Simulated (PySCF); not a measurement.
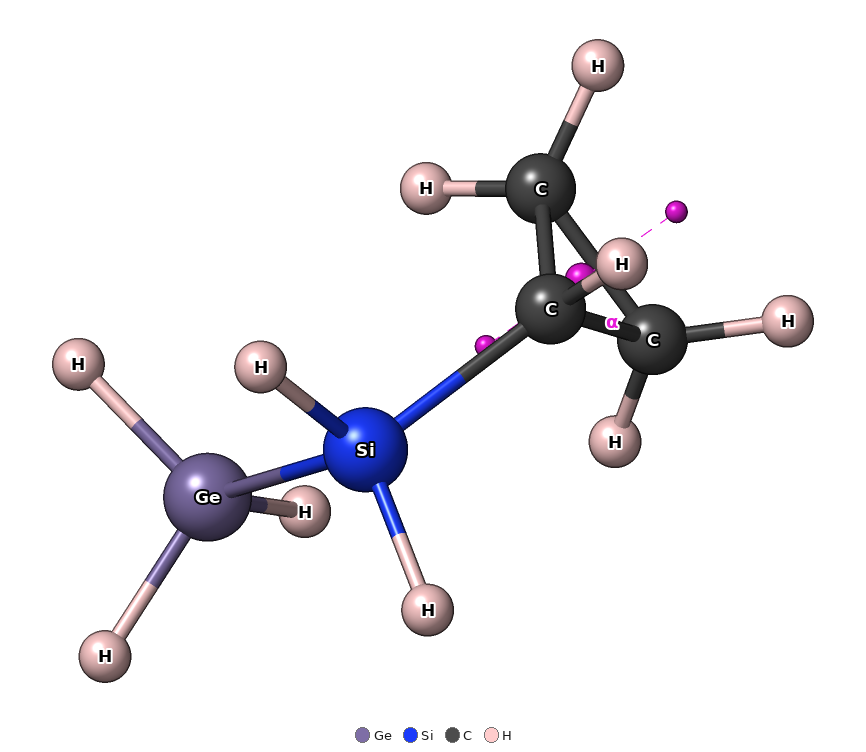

The small points mark where nucleus-independent chemical shifts (NICS) were computed: at the centre of each lettered ring and 1 Å above and below it. Geometry: an end point of a reaction path computed with GFN2-xTB. Method: GIAO PBE0/pcSseg-1 NMR shielding, non-relativistic, gas phase (PySCF 2.14.0).

Give NICS(0), NICS(1) and the out-of-plane component NICS(1)zz for each ring (means of the two sides).

```tsv
ring	members	NICS(0)	NICS(1)	NICS(1)zz
α	C3	−45.7	−8.9	−27.1
```

Values in ppm.

Time and hardware: the PBE0/pcSseg-1 NMR shielding run behind this (15 atoms in its input) took 24 s of wall time on one thread of Arm Neoverse V2, with a peak memory of 0.73 GiB. The host was shared with other jobs.
